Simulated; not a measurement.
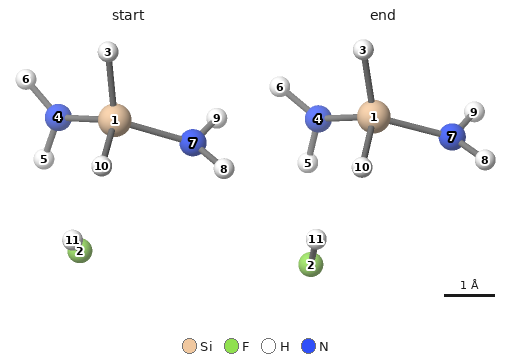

The structure of SiN2H7F before (left) and after (right) a relaxation, at one scale.

The picture is a ball-and-stick view, seen at a tilt.

The run was meant to prepare an end point of a later path (reaction) calculation, from a guessed geometry; whether the relaxed structure still is that end point isn't judged here.

Computed with RKS PBE0/6-31G* in the program. Settings: no spin polarisation; force threshold 0.03 eV/Å; at most 50 steps.

### What changed between the two?

After 11 accepted moves (13 points after the start) the energy has fallen by 12.1 kJ/mol. Largest force component: 0.86 eV/Å at the start, 0.013 eV/Å at the end. The line search rejected the trial steps at points 2, 6 of the run, counted from 0. The largest move after the best rigid fit is that of F2, 0.56 Å. By element the largest moves are F 0.56 Å, H 0.25 Å, N 0.14 Å, Si 0.11 Å. Among the contacts that change: Si1–H10 1.478 → 1.510 Å, Si1–H3 1.499 → 1.494 Å, F2–H11 0.931 → 0.935 Å. Bond angles that change, for instance: N4–Si1–H10 118.3° → 115.4°, H3–Si1–N4 101.7° → 104.2°, N4–Si1–N7 112.8° → 110.4°. The run took 48 s on 1 thread of Arm Neoverse V2 (shared host), peak memory 0.15 GiB.
